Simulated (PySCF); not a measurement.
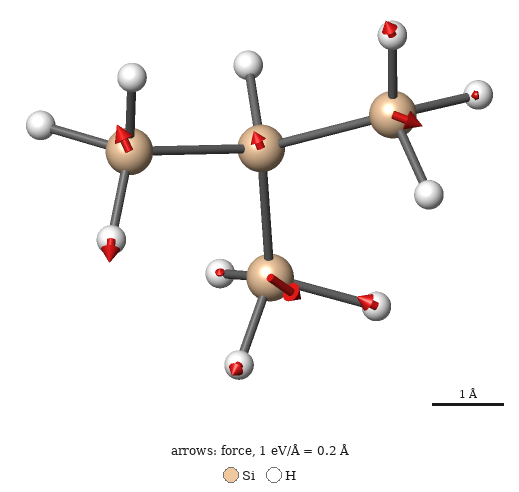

Starting geometry of Si4H10 with the computed forces as red arrows. Style: ball-and-stick. Shown from a free direction.

The start comes from GFN2-xTB. Its atoms were then displaced at random by about 0.03 Å.

These are results of PySCF 2.14.0, density-fitted response routines, PBE0-D3(BJ)/def2-SVP geometry optimisation, gas phase, not measurements. 

Is this structure relaxed? If not, where do the atoms go?

It isn't relaxed: the largest force vector, on a Si atom, is 3.74 eV/Å. The final displacements have little in common with the starting forces (cosine between the two patterns 0.13). Over 12 geometry steps the energy falls by 16.1 kcal/mol. The atom that moves furthest after the best rigid fit is an H atom (0.68 Å). Largest moves by element: H 0.68 Å, Si 0.18 Å. Among the contacts that change: H–Si 1.630 → 1.496 Å, Si–Si 2.219 → 2.344 Å, Si–Si 2.261 → 2.345 Å, H–Si 1.411 → 1.496 Å. Among the angles between lasting bonds that change: Si–Si–H 117.8° → 108.6°, H–Si–H 100.4° → 108.7°, Si–Si–H 119.1° → 111.0°. Among other motions, groups turn about Si–Si by about 25°, Si–Si by about 25°.

The PBE0-D3(BJ)/def2-SVP geometry optimisation behind this (14 atoms in its input) needed 73 s of wall time on one thread of Arm Neoverse V2, with a peak memory of 0.5 GiB. The host was shared with other jobs, which can slow a run.
